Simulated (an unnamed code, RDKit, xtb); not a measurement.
# C5H9BrO: ranking a sample of isomers

A sample of isomers of C5H9BrO is drawn. Aim: find which of them has the lowest free energy at 298.15 K, then its properties. The sample is small against all isomers, and the most stable one of this formula need not be in it.

Plan: many cheap relaxations first (GFN2-xTB), then density-functional screening, relaxation at r2SCAN-D4/def2-SVP, vibrations (at GFN2-xTB) and a final energy. The numbers are computed, not measured.

**1. Drawing up candidates**

Isomers were taken from a list of plausible structures; this is a sample, not all of them. That gives 14 candidates.

| label | SMILES | spin |
| --- | --- | --- |
| c046 | C[C@@H]1[C@H](O)C[C@H]1Br | singlet |
| c056 | CC1(C)OC[C@@H]1Br | singlet |
| c109 | C[C@H](C=O)CCBr | singlet |
| c142 | C=C(Br)CCOC | singlet |
| c160 | C[C@@H](CBr)[C@@H]1CO1 | singlet |
| c170 | COC/C=C\CBr | singlet |
| c191 | C=C(CBr)COC | singlet |
| c456 | CO[C@@H]1C[C@]1(C)Br | singlet |
| c573 | CCCCC(=O)Br | singlet |
| c614 | C=C(CCBr)OC | singlet |
| c648 | C/C=C(/CO)CBr | singlet |
| c681 | O[C@@H]1CC[C@H](Br)C1 | singlet |
| c842 | Br[C@@H]1CCCOC1 | singlet |
| c883 | CC[C@H](C)C(=O)Br | singlet |

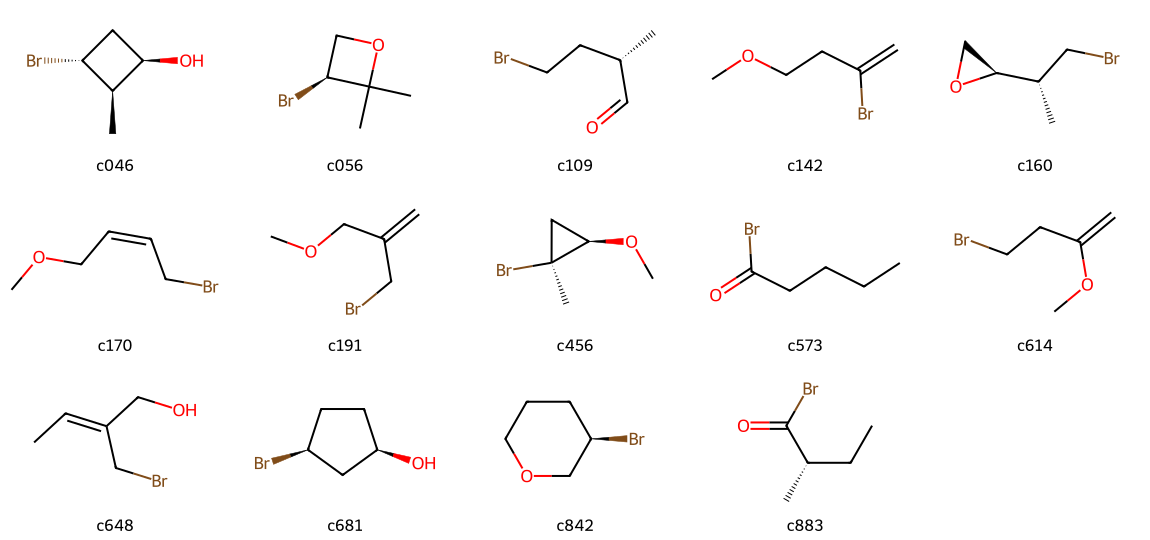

Structural formulas of the candidates.

Candidates are built by distance geometry, with a force field where one applies, in up to four conformers (letters a to d).

**2. Cheap relaxation of all starts**

All 46 starts are relaxed the same way. One of them, c681a (taken from a list of plausible isomers, embedded by distance geometry and MMFF94), in full:

File start.xyz:

```xyz
16
c681a
C      1.719892     0.159011     0.792227
C      0.507192    -0.831514     0.864849
C     -0.198810    -0.704397    -0.493378
C      0.854998    -0.193786    -1.467925
C      1.694927     0.747736    -0.631150
Br     1.926214    -1.729566    -2.080374
O      2.920430    -0.518917     1.071269
H      3.025352    -1.197789     0.323970
H      1.653365     0.945706     1.531385
H      0.840861    -1.855360     1.036280
H     -0.159216    -0.511944     1.686946
H     -0.654629    -1.659860    -0.736523
H     -0.957401     0.060972    -0.392474
H      0.481065     0.228674    -2.377572
H      1.229397     1.725939    -0.617830
H      2.741426     0.860881    -1.047467
```

The run is started by

```
$ xtb start.xyz --gfn 2 --opt
```

The program printed, cut to the lines that bear on the results:

```text
* xtb version 6.7.1
[...]
          :  # basis functions                  43          :
[...]
          :  # electrons                        42          :
[...]
          :  Hamiltonian                  GFN2-xTB          :
[...]
          :  net charge                          0          :
          :  unpaired electrons                  0          :
[...]
   *** convergence criteria satisfied after 14 iterations ***
[...]
   *** GEOMETRY OPTIMIZATION CONVERGED AFTER 11 ITERATIONS ***
[...]
   *** convergence criteria satisfied after 3 iterations ***
[...]
         ::                     SUMMARY                     ::
         :::::::::::::::::::::::::::::::::::::::::::::::::::::
         :: total energy             -23.457985039113 Eh    ::
         :: gradient norm              0.000350787468 Eh/a0 ::
         :: HOMO-LUMO gap              4.970329330415 eV    ::
         ::.................................................::
         :: SCC energy               -23.685160894389 Eh    ::
         :: -> isotropic ES            0.030943800431 Eh    ::
         :: -> anisotropic ES          0.001954114505 Eh    ::
         :: -> anisotropic XC          0.002775145229 Eh    ::
         :: -> dispersion             -0.012179173336 Eh    ::
         :: repulsion energy           0.227175855277 Eh    ::
         :: add. restraining           0.000000000000 Eh    ::
         :: total charge              -0.000000000000 e     ::
         :::::::::::::::::::::::::::::::::::::::::::::::::::::
[...]
        21        2.0000           -0.4091125             -11.1325 (HOMO)
        22                         -0.2264563              -6.1622 (LUMO)
[...]
     #   Z          covCN         q      C6AA      α(0)
     1   6          3.738     0.115    18.782     6.184
     2   6          3.820    -0.076    21.933     6.665
     3   6          3.888    -0.057    21.552     6.600
     4   6          3.813     0.063    19.510     6.287
     5   6          3.883    -0.073    21.836     6.644
     6  35          1.035    -0.210   190.875    22.276
     7   8          1.656    -0.443    21.693     6.287
     8   1          0.805     0.304     0.710     1.324
     9   1          0.924     0.042     2.426     2.436
    10   1          0.924     0.057     2.238     2.339
    11   1          0.925     0.041     2.440     2.443
    12   1          0.925     0.052     2.300     2.372
    13   1          0.924     0.040     2.447     2.446
    14   1          0.926     0.044     2.392     2.418
[...]
     #   Z sym  total        # sym  WBO       # sym  WBO       # sym  WBO
 ---------------------------------------------------------------------------
     1   6      3.960 --     7      1.010     5      0.978     2      0.977
                             9      0.968
     2   6      3.994 --     3      1.008    11      0.981     1      0.977
                            10      0.975
     3   6      3.995 --     4      1.008     2      1.008    12      0.976
                            13      0.969
     4   6      3.951 --     5      1.010     3      1.008    14      0.971
                             6      0.931
     5   6      3.993 --     4      1.010     1      0.978    16      0.974
                            15      0.970
     6  35      1.010 --     4      0.931
     7   8      1.976 --     1      1.010     8      0.885
     8   1      0.908 --     7      0.885
[...]
molecular dipole:
                 x           y           z       tot (Debye)
 q only:       -0.739       0.453       0.042
   full:       -1.258       0.928      -0.080       3.980
molecular quadrupole (traceless):
[...]
          | TOTAL ENERGY              -23.457985039113 Eh   |
          | GRADIENT NORM               0.000350787468 Eh/α |
          | HOMO-LUMO GAP               4.970329330415 eV   |
           -------------------------------------------------
[...]
```

**3. The minima found**

46 of the 46 relaxations converged; 1 ended on a minimum already found. 45 distinct structures remain, the lowest 22 here:

| label | start | SMILES after | spin | energy (kcal/mol) |
| --- | --- | --- | --- | --- |
| c681a | drawn | O[C@@H]1CC[C@H](Br)C1 | singlet | 0.0 |
| c842a | drawn | Br[C@@H]1CCCOC1 | singlet | 2.1 |
| c681d | drawn | O[C@@H]1CC[C@H](Br)C1 | singlet | 2.4 |
| c681b | drawn | O[C@@H]1CC[C@H](Br)C1 | singlet | 2.6 |
| c681c | drawn | O[C@@H]1CC[C@H](Br)C1 | singlet | 2.9 |
| c883d | drawn | CC[C@H](C)C(=O)Br | singlet | 5.1 |
| c883a | drawn | CC[C@H](C)C(=O)Br | singlet | 5.3 |
| c883b | drawn | CC[C@H](C)C(=O)Br | singlet | 5.8 |
| c883c | drawn | CC[C@H](C)C(=O)Br | singlet | 5.8 |
| c842b | drawn | Br[C@@H]1CCCOC1 | singlet | 6.0 |
| c573b | drawn | CCCCC(=O)Br | singlet | 6.5 |
| c573a | drawn | CCCCC(=O)Br | singlet | 6.6 |
| c573c | drawn | CCCCC(=O)Br | singlet | 6.8 |
| c573d | drawn | CCCCC(=O)Br | singlet | 6.9 |
| c046b | drawn | C[C@@H]1[C@H](O)C[C@H]1Br | singlet | 15.8 |
| c046a | drawn | C[C@@H]1[C@H](O)C[C@H]1Br | singlet | 16.4 |
| c056a | drawn | CC1(C)OC[C@@H]1Br | singlet | 16.7 |
| c109a | drawn | C[C@H](C=O)CCBr | singlet | 20.4 |
| c109d | drawn | C[C@H](C=O)CCBr | singlet | 20.4 |
| c109b | drawn | C[C@H](C=O)CCBr | singlet | 21.0 |
| c109c | drawn | C[C@H](C=O)CCBr | singlet | 21.2 |
| c160a | drawn | C[C@@H](CBr)[C@@H]1CO1 | singlet | 21.7 |

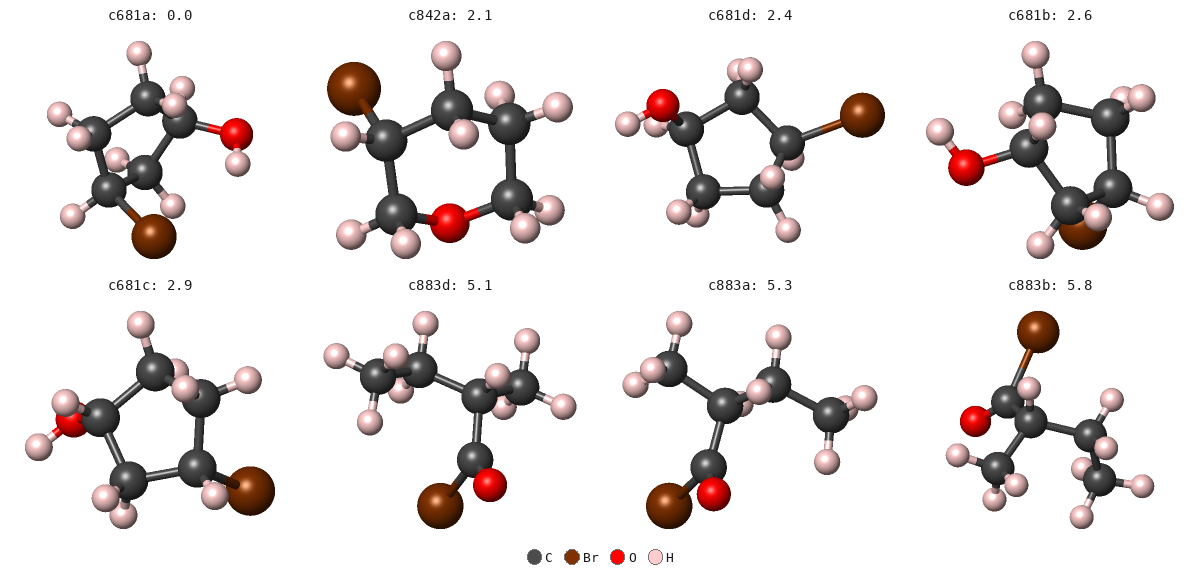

The 8 lowest minima that did not fall apart, with their GFN2-xTB energies in kcal/mol.

**4. Screening with a density functional**

A choice of the minima (the low ones first, few conformers of a pattern, up to a cap) and the lowest that fell apart get a single point at r2SCAN-D4/def2-SVP on the tight-binding geometry, and one at HF/STO-3G for comparison. The lowest singlets are also tried as triplets at the same geometry (label ending in t). Within 30 kcal/mol but not screened, among others: c681b, c681c, c883b, c883c, c573c, c573d, c109b, c109c, c160c, c160d and 7 more. The first, c681a:

File input.yaml:

```yaml
crystal:
  periodic: [false, false, false]
  atoms:
    - {symbol: C, position_ang: [1.727700, 0.144817, 0.780975]}
    - {symbol: C, position_ang: [0.522616, -0.826617, 0.843849]}
    - {symbol: C, position_ang: [-0.228988, -0.662923, -0.478456]}
    - {symbol: C, position_ang: [0.844571, -0.221668, -1.458837]}
    - {symbol: C, position_ang: [1.697224, 0.738386, -0.647105]}
    - {symbol: Br, position_ang: [1.919514, -1.782999, -2.024283]}
    - {symbol: O, position_ang: [2.945805, -0.479194, 1.083087]}
    - {symbol: H, position_ang: [3.102702, -1.187493, 0.443928]}
    - {symbol: H, position_ang: [1.638664, 0.937994, 1.527615]}
    - {symbol: H, position_ang: [0.902659, -1.845535, 0.941080]}
    - {symbol: H, position_ang: [-0.115189, -0.627376, 1.701937]}
    - {symbol: H, position_ang: [-0.737859, -1.575687, -0.785805]}
    - {symbol: H, position_ang: [-0.971319, 0.135009, -0.401498]}
    - {symbol: H, position_ang: [0.458898, 0.201474, -2.385322]}
    - {symbol: H, position_ang: [1.211450, 1.715716, -0.639600]}
    - {symbol: H, position_ang: [2.706614, 0.861883, -1.039334]}
basis:
  gaussian: {orbitals: def2-SVP}
hamiltonian: {xc: r2scan, dispersion: d4}
scf: {lower_state_search: "off"}
```

The run is started by

```
$ dft run input.yaml --threads 4 --pin off --max-ram 7830MiB --events-out events.jsonl --progress --plain --runs-dir runs
```

The program printed, cut to the lines that bear on the results:

```text
Warning: RAYON_NUM_THREADS=4 ignored (pool sized by the plan → 4); use --threads N
Functional definition: r2SCAN
  name "r2SCAN"
[...]
1800 factors; their error is unknown
[...]
mean field -77406.94061235 eV, -2844.6525991951 hartree, gradient 9.2e-6 eV, S^2 0.000000; 0 other end points of the search recorded, 0 dependent functions left out
reference -77406.94062260 eV, -2844.6525995717 hartree; 41, 41 occupied and 120, 120 virtual orbitals, 1800 factors
Total energy: -77407.05171049 eV, -2844.6566819764 hartree
Checks for a lower state left out: stability, starts, cluster_reference, orbital_swaps, neighbouring_geometries, increment
```

It took 2.1 s on 4 threads of Arm Neoverse V2, shared host; peak memory 0.24 GiB.

Relative energies in kcal/mol, each column from its lowest structure that stays in one piece:

| label | SMILES | spin | GFN2-xTB | HF/STO-3G | r2SCAN-D4/def2-SVP |
| --- | --- | --- | --- | --- | --- |
| c883a | CC[C@H](C)C(=O)Br | singlet | 5.3 | 19.2 | 0.0 |
| c883d | CC[C@H](C)C(=O)Br | singlet | 5.1 | 18.6 | 0.1 |
| c573a | CCCCC(=O)Br | singlet | 6.6 | 19.3 | 0.8 |
| c573b | CCCCC(=O)Br | singlet | 6.5 | 18.8 | 1.3 |
| c681a | O[C@@H]1CC[C@H](Br)C1 | singlet | 0.0 | 5.9 | 8.7 |
| c681d | O[C@@H]1CC[C@H](Br)C1 | singlet | 2.4 | 6.0 | 11.3 |
| c842a | Br[C@@H]1CCCOC1 | singlet | 2.1 | 0.0 | 12.1 |
| c109a | C[C@H](C=O)CCBr | singlet | 20.4 | 30.3 | 15.4 |
| c109d | C[C@H](C=O)CCBr | singlet | 20.4 | 31.7 | 16.5 |
| c842b | Br[C@@H]1CCCOC1 | singlet | 6.0 | 4.6 | 18.3 |
| c046a | C[C@@H]1[C@H](O)C[C@H]1Br | singlet | 16.4 | 26.7 | 27.7 |
| c046b | C[C@@H]1[C@H](O)C[C@H]1Br | singlet | 15.8 | 26.8 | 27.9 |
| c056a | CC1(C)OC[C@@H]1Br | singlet | 16.7 | 18.3 | 29.2 |
| c614b | C=C(CCBr)OC | singlet | 25.1 | 44.5 | 30.5 |
| c160a | C[C@@H](CBr)[C@@H]1CO1 | singlet | 21.7 | 38.3 | 37.2 |
| c160b | C[C@@H](CBr)[C@@H]1CO1 | singlet | 22.5 | 38.6 | 37.7 |
| c883at | CC[C@H](C)C(=O)Br | triplet | – | – | 102.1 |
| c573at | CCCCC(=O)Br | triplet | – | – | 104.5 |

Measured from c883a, GFN2-xTB misplaces c160a by 21 kcal/mol against r2SCAN-D4/def2-SVP, so minima dropped on its energies alone could hide the lowest isomer.

**5. Refinement at r2SCAN-D4/def2-SVP**

5 candidates are relaxed at r2SCAN-D4/def2-SVP (chosen among the lowest in one piece, one conformer a pattern). The first, c883a:

File input.yaml:

```yaml
crystal:
  periodic: [false, false, false]
  atoms:
    - symbol: C
      position_ang: [1.201451, -0.994799, 0.463097]
    - symbol: C
      position_ang: [1.149826, -0.231965, -0.855087]
    - symbol: C
      position_ang: [-0.193887, -0.409419, -1.571496]
    - symbol: C
      position_ang: [-0.167945, 0.194150, -2.982634]
    - symbol: C
      position_ang: [-1.279295, 0.283287, -0.816115]
    - symbol: Br
      position_ang: [-3.069662, -0.425775, -1.305964]
    - symbol: O
      position_ang: [-1.228723, 1.172121, -0.045224]
    - symbol: H
      position_ang: [1.029633, -2.057088, 0.300273]
    - symbol: H
      position_ang: [2.176172, -0.873589, 0.928634]
    - symbol: H
      position_ang: [0.447891, -0.623986, 1.153757]
    - symbol: H
      position_ang: [1.320280, 0.830396, -0.671827]
    - symbol: H
      position_ang: [1.939815, -0.592725, -1.516234]
    - symbol: H
      position_ang: [-0.437431, -1.473502, -1.649504]
    - symbol: H
      position_ang: [0.069499, 1.254888, -2.936521]
    - symbol: H
      position_ang: [-1.129500, 0.069182, -3.475515]
    - symbol: H
      position_ang: [0.591345, -0.307010, -3.577048]
basis:
  gaussian:
    orbitals: def2-SVP
hamiltonian:
  xc: {name: r2SCAN}
  dispersion: d4
scf:
  lower_state_search: off
relax:
  f_tol: 0.006
```

The run is started by

```
$ dft run input.yaml --threads 4 --pin off --max-ram 7830MiB --events-out events.jsonl --progress --plain --runs-dir runs
```

The program printed, cut to the lines that bear on the results:

```text
Warning: RAYON_NUM_THREADS=4 ignored (pool sized by the plan → 4); use --threads N
[...]
Functional definition: r2SCAN
  name "r2SCAN"
[...]
1800 factors; their error is unknown
[...]
mean field -77407.32343348 eV, -2844.6666676122 hartree, gradient 5.6e-6 eV, S^2 0.000000; 0 other end points of the search recorded, 0 dependent functions left out
[...]
reference -77407.32344374 eV, -2844.6666679892 hartree; 41, 41 occupied and 120, 120 virtual orbitals, 1800 factors
relax step   1: F+E_penalty+E_count = -77407.42969978 eV  Δ(F+E_penalty+E_count) = +0.000e0 eV  max|allowed force component| = 7.025e-1 eV/Å  Δτ_max = 0.0000 Å  (20 SCF iters, accepted)
[...]
relax step   3: F+E_penalty+E_count = -77407.48625264 eV  Δ(F+E_penalty+E_count) = -4.938e-3 eV  max|allowed force component| = 8.982e-2 eV/Å  Δτ_max = 0.0257 Å  (22 SCF iters, accepted)
[...]
Atom 7 at     1.014871    -2.055501     0.358270 Å, force     0.000258     0.000566     0.000244 eV/Å
Atom 8 at     2.204264    -0.868397     0.938080 Å, force    -0.001010     0.000060     0.000024 eV/Å
Atom 9 at     0.473179    -0.577589     1.195252 Å, force     0.000191    -0.000648     0.000013 eV/Å
Atom 10 at     1.345507     0.827516    -0.715966 Å, force     0.000298    -0.000518    -0.000231 eV/Å
Atom 11 at     1.928016    -0.629268    -1.531918 Å, force    -0.000078     0.000656     0.000523 eV/Å
Atom 12 at    -0.460007    -1.471661    -1.676503 Å, force    -0.000634     0.000821     0.000996 eV/Å
Atom 13 at     0.075658     1.281913    -2.948645 Å, force     0.000013    -0.000802    -0.000528 eV/Å
Atom 14 at    -1.127212     0.085453    -3.512065 Å, force     0.000790     0.000070     0.000499 eV/Å
Atom 15 at     0.615505    -0.292081    -3.591904 Å, force    -0.000741     0.000556    -0.000255 eV/Å
Dipole moment:     0.536393    -0.207006    -0.281961 e Å
Checks for a lower state left out: stability, starts, cluster_reference, orbital_swaps, neighbouring_geometries, increment
```

Run time: 23 s. Hardware: 4 threads of Arm Neoverse V2, shared host; peak memory 0.25 GiB.

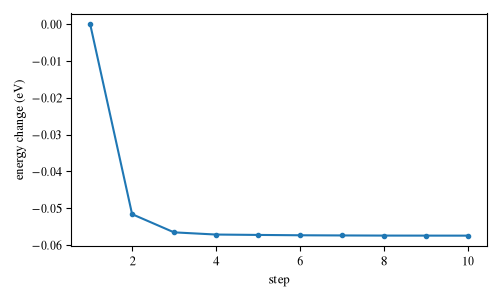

Energy along the run, all evaluated steps.

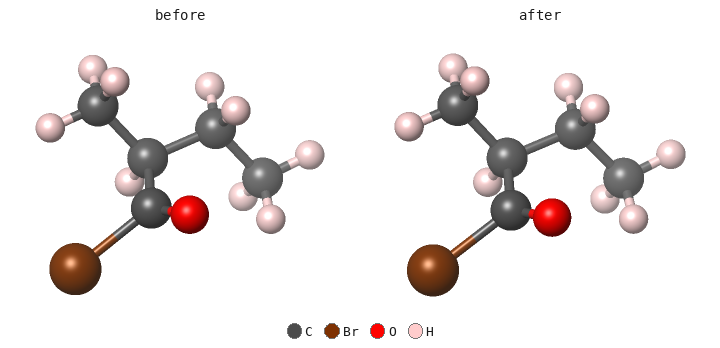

Before and after, at one scale.

After the run. Bond lengths: C1–C2 1.524 Å, C2–C3 1.533 Å, C3–C4 1.537 Å, C3–C5 1.513 Å, C5–Br6 2.009 Å, C5–O7 1.183 Å, C1–H8 1.102 Å, C1–H9 1.101 Å, C1–H10 1.101 Å, C2–H11 1.104 Å, C2–H12 1.104 Å, C3–H13 1.104 Å, C4–H14 1.101 Å, C4–H15 1.099 Å, C4–H16 1.100 Å. Some angles: C1–C2–C3 114.1°, C2–C3–C4 112.3°, C2–C3–C5 110.4°, C4–C3–C5 108.6°, C3–C5–Br6 112.0°, C3–C5–O7 128.3°, Br6–C5–O7 119.7°, C1–C2–H11 110.3°, C1–C2–H12 109.9°, C3–C2–H11 108.6°.

**6. Ranking at r2SCAN-D4/def2-SVP**

| label | spin | r2SCAN-D4/def2-SVP (kcal/mol) | r2SCAN-D4/def2-SVP, relaxed (kcal/mol) | time |
| --- | --- | --- | --- | --- |
| c883a | singlet | 0.0 | 0.0 | 23 s |
| c573a | singlet | 0.8 | 0.8 | 24 s |
| c681a | singlet | 8.7 | 8.9 | 20 s |
| c842a | singlet | 12.1 | 12.7 | 12 s |
| c109a | singlet | 15.4 | 15.8 | 23 s |

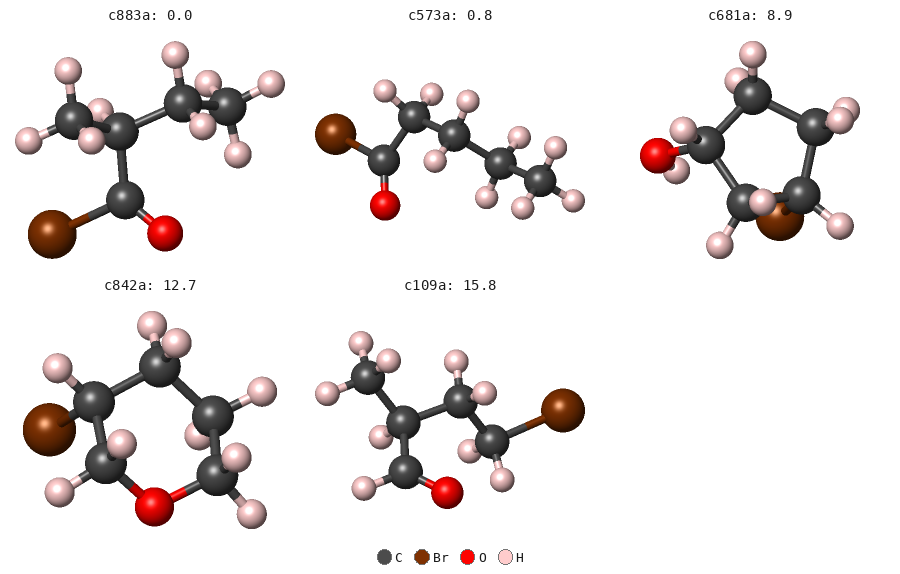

The relaxed structures, with energies at r2SCAN-D4/def2-SVP in kcal/mol.

(Part 1 of 2 ends here.)
